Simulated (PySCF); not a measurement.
# NMR shielding calculation, with input and output: C₃H₁₆F₂N₄Si₄

C₃H₁₆F₂N₄Si₄, SMILES C[Si@@H]1N[Si@H](C)N[Si@@H](F)N[Si@@](C)(F)N1, computed with GIAO PBE0/pcSseg-1 NMR shielding, non-relativistic, gas phase (PySCF 2.14.0).

The geometry comes from this level: GFN2-xTB. Figures and captions count atoms from 1; the log counts them from 0 in places.

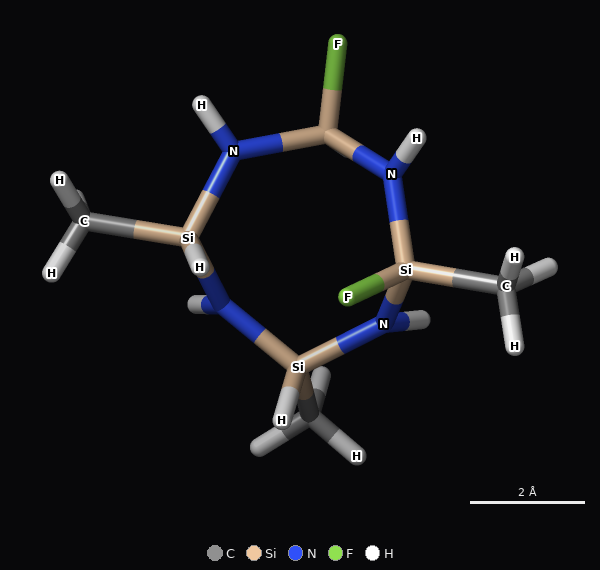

*The structure as given in the input (stick view, seen at a tilt).*

Bond lengths as drawn: C–H 1.08 to 1.09 Å, C–Si 1.89 to 1.90 Å, F–Si 1.62 Å, H–N 1.01 Å, H–Si 1.45 to 1.46 Å and N–Si 1.72 to 1.74 Å.

The input
```
{"job": {"xc": "PBE0", "basis": "pcSseg-1", "kind": "nmr", "pop": false}, "charge": 0, "multiplicity": 1}
C      3.918974     0.028223    -0.527917
Si     2.026407     0.139245    -0.632536
N      1.345565    -1.028841     0.449457
Si    -0.195468    -1.813073     0.399540
C     -0.365989    -2.814933     1.999790
N     -1.552371    -0.727535     0.346961
Si    -1.913706     0.444058    -0.853615
C     -3.758341     0.575688    -1.242431
F     -1.176205    -0.083935    -2.197417
N     -1.277160     1.991467    -0.437120
Si     0.119240     2.328341     0.510270
F      0.246574     3.940960     0.463904
N      1.609044     1.746956    -0.109831
H      4.260895    -0.966433    -0.790666
H      4.390041     0.725142    -1.212606
H      4.285842     0.251416     0.469303
H      1.532029    -0.147882    -1.977325
H      1.899268    -1.218928     1.269165
H     -0.273042    -2.649913    -0.800179
H      0.417807    -3.560637     2.066978
H     -1.315546    -3.336700     2.034869
H     -0.300012    -2.187723     2.883529
H     -2.068076    -0.627465     1.204395
H     -4.165006    -0.397444    -1.494785
H     -4.323434     0.965183    -0.402909
H     -3.930150     1.232838    -2.088584
H     -1.653553     2.779889    -0.937669
H     -0.104625     1.982696     1.904088
H      2.301094     2.457292    -0.285794
```

The first line tells a small driver script what to run in PySCF; the rest is the geometry in Å.

Machine: 1 CPU thread, shared host.

Launched with:
```bash
OMP_NUM_THREADS=1 python <driver script> task.json out
```

Output
```
coarse grid: 26096 points
cycle   1  E = -1699.5398701036  dE =  1.389e+00  |g| = 1.141e+00  |ddm| = 5.039e+00
cycle   2  E = -1699.3951022882  dE =  1.448e-01  |g| = 1.476e+00  |ddm| = 1.877e+00
cycle   3  E = -1699.7884831356  dE = -3.934e-01  |g| = 1.139e-01  |ddm| = 1.127e+00
cycle   4  E = -1699.7905762650  dE = -2.093e-03  |g| = 4.334e-02  |ddm| = 1.076e-01
cycle   5  E = -1699.7909454583  dE = -3.692e-04  |g| = 1.057e-02  |ddm| = 3.852e-02
cycle   6  E = -1699.7909663797  dE = -2.092e-05  |g| = 3.667e-03  |ddm| = 1.099e-02
cycle   7  E = -1699.7909692110  dE = -2.831e-06  |g| = 4.533e-04  |ddm| = 2.996e-03
final grid: 234456 points
cycle   8  E = -1699.8627303747  dE = -5.628e-05  |g| = 1.112e-02  |ddm| = 3.036e-02
cycle   9  E = -1699.8627165245  dE =  1.385e-05  |g| = 1.379e-02  |ddm| = 1.902e-02
cycle  10  E = -1699.8627582953  dE = -4.177e-05  |g| = 1.118e-03  |ddm| = 1.072e-02
cycle  11  E = -1699.8627585125  dE = -2.172e-07  |g| = 3.407e-04  |ddm| = 1.030e-03
cycle  12  E = -1699.8627585337  dE = -2.120e-08  |g| = 5.907e-05  |ddm| = 2.631e-04
cycle  13  E = -1699.8627585341  dE = -4.407e-10  |g| = 2.760e-05  |ddm| = 6.811e-05
```

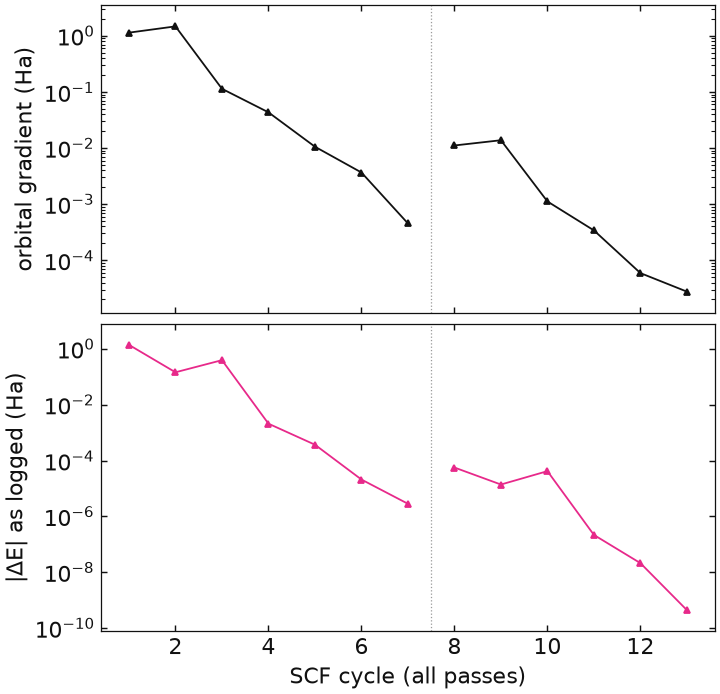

*Convergence of the self-consistent field: orbital gradient and size of the energy change against the SCF cycle. The dotted line marks the change from a coarse to the final integration grid.*

The first 7 cycles use a coarse grid, the final grid takes over at cycle 8, and the field converges after 13 cycles in all.

```
converged SCF energy = -1699.8627585341

GIAO shielding tensors (ppm)
atom      isotropic    diamagn.    paramagn.     s11        s22        s33       span
  0 C      186.129     254.778     -68.649    176.650    184.842    196.894     20.244
  1 Si     374.329     884.737    -510.408    352.755    381.079    389.154     36.398
  2 N      206.593     333.308    -126.715    177.539    215.079    227.162     49.623
  3 Si     377.620     885.054    -507.434    352.058    372.873    407.928     55.870
  4 C      188.766     256.018     -67.251    179.269    188.816    198.214     18.946
  5 N      209.249     334.391    -125.142    187.215    204.107    236.426     49.212
  6 Si     368.276     884.626    -516.349    343.048    371.294    390.486     47.438
  7 C      187.174     255.241     -68.068    179.471    183.557    198.493     19.022
  8 F      313.979     475.981    -162.002    284.179    308.148    349.611     65.432
  9 N      194.320     332.012    -137.692    171.945    179.058    231.958     60.013
 10 Si     376.850     881.222    -504.372    359.742    372.870    397.938     38.196
 11 F      352.662     467.500    -114.839    311.309    349.114    397.562     86.253
 12 N      205.577     330.855    -125.278    173.900    205.849    236.982     63.081
 13 H       31.714      30.108       1.605     26.928     29.209     39.003     12.075
 14 H       31.662      29.291       2.371     26.986     29.034     38.966     11.980
 15 H       31.622      31.247       0.375     27.605     29.793     37.467      9.862
 16 H       26.202      34.180      -7.978     22.730     25.955     29.920      7.190
 17 H       30.588      37.247      -6.659     22.689     30.440     38.635     15.945
 18 H       26.490      32.665      -6.175     23.165     24.844     31.461      8.296
 19 H       31.717      30.152       1.565     26.730     29.064     39.357     12.627
 20 H       31.732      30.200       1.532     26.657     29.214     39.325     12.668
 21 H       31.703      33.836      -2.133     27.662     30.229     37.219      9.558
 22 H       30.906      37.885      -6.979     23.727     29.877     39.114     15.387
 23 H       31.519      29.776       1.742     26.637     29.253     38.666     12.029
 24 H       31.712      30.092       1.620     27.388     29.509     38.240     10.852
 25 H       31.569      28.587       2.982     26.833     29.036     38.838     12.005
 26 H       30.018      31.830      -1.813     22.660     28.348     39.045     16.384
 27 H       26.479      34.051      -7.572     23.521     24.531     31.385      7.864
 28 H       30.644      32.227      -1.584     22.542     29.053     40.336     17.794
```

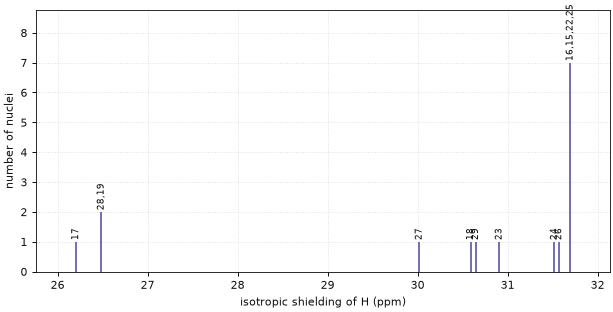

*Isotropic shieldings of the hydrogen nuclei in this fixed geometry, labelled by atom number; shielding grows to the right, so chemical shift grows to the left.*

The least shielded is H17 (26.2 ppm), the most shielded H21 (31.7 ppm).

Key numbers

| quantity | value |
| --- | --- |
| outcome | converged |
| total energy | −1699.862759 hartree |
| HOMO | −7.22 eV |
| LUMO | 0.52 eV |
| dipole moment | 1.98 D |
| isotropic shielding, C | 186.1 to 188.8 ppm |
| isotropic shielding, Si | 368.3 to 377.6 ppm |
| isotropic shielding, N | 194.3 to 209.2 ppm |
| isotropic shielding, F | 314.0 to 352.7 ppm |
| isotropic shielding, H | 26.2 to 31.7 ppm |
| wall time | 2.1 min |
| peak memory | 2 GiB |

Hardware: one thread of Arm Neoverse V1. The machine was shared with other jobs.
